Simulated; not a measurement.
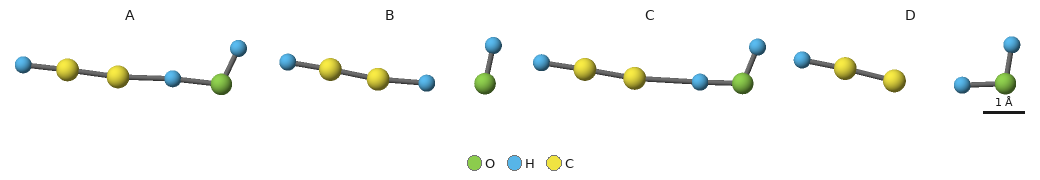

4 geometries from one relaxation of C2H3O (charge −1) (coarse preliminary run), in shuffled order. The picture is a ball-and-stick view, seen face on.

The calculation used an electronic-structure code, RKS PBE-D4/def2-SVPD. (force threshold 0.03 eV/Å; at most 250 steps)

> Order the frames from highest to lowest energy.

B, A, C, D. They are steps 0, 3, 5, 11, at +27.0 kJ/mol, +13.1 kJ/mol, +3.97 kJ/mol relative to the last. The atom that moves furthest after the best rigid fit is an H atom (0.39 Å). By element the largest moves are H 0.39 Å, C 0.13 Å, O 0.01 Å. Some distances before and after: C–H 1.202 → 1.676 Å, H–O 1.437 → 1.065 Å, C–C 1.202 → 1.250 Å, C–H 1.065 → 1.082 Å. New bonds form: H–O (1.44 → 1.07 Å). Bonds break: C–H (1.20 → 1.68 Å). Over 10 accepted moves (11 points after the start) the energy falls by 27.0 kJ/mol. Largest force component: 2.7 eV/Å at the start, 0.02 eV/Å at the end. The line search rejected the trial step at point 7 of the run. The run took 17 s on 2 threads of Arm Neoverse N1, with other jobs on the host.
